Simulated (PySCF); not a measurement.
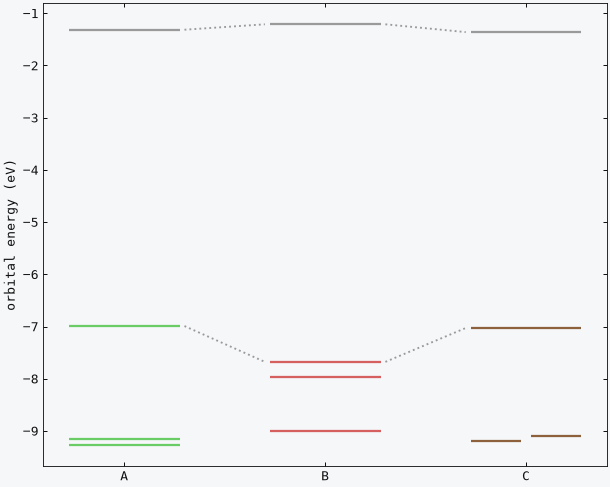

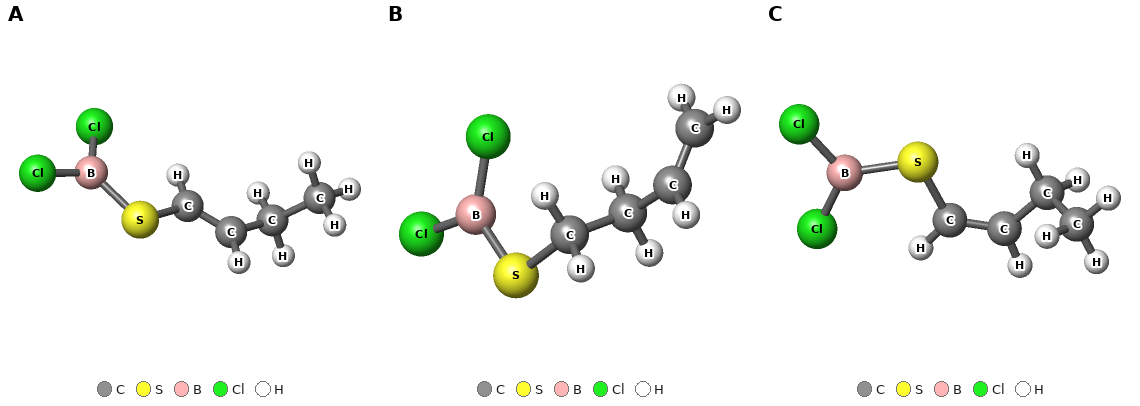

Related molecules: A is C₄H₇BCl₂S, SMILES CC/C=C/SB(Cl)Cl; B is C₄H₇BCl₂S, SMILES C=CCCSB(Cl)Cl; C is C₄H₇BCl₂S, SMILES CC/C=C\SB(Cl)Cl. Frontier orbital energies, PBE0/def2-SVPD with PySCF, at a GFN2-xTB geometry (no frequency check); drawn are at most three filled levels and, in grey, the LUMO with any level within 0.03 eV of it; dotted lines join the HOMOs and the LUMOs.

Question: What does the change do to the frontier levels?

Answer: From A to B the HOMO falls by 0.69 eV and the LUMO rises by 0.10 eV, so the separation goes from 5.68 to 6.47 eV. From A to C the HOMO hardly moves and the LUMO hardly moves, so the separation goes from 5.68 to 5.67 eV.

Limits of at least one run: one conformer of a flexible molecule; the tight-binding geometry is rougher than a DFT one and adds to the error.

Time and hardware: 3 timed runs behind this (TDDFT PBE0/def2-SVPD; inputs of 15 atoms) took 93 s to 1.8 min of wall time each, on one thread of Arm Neoverse N1. The hosts were shared with other jobs.
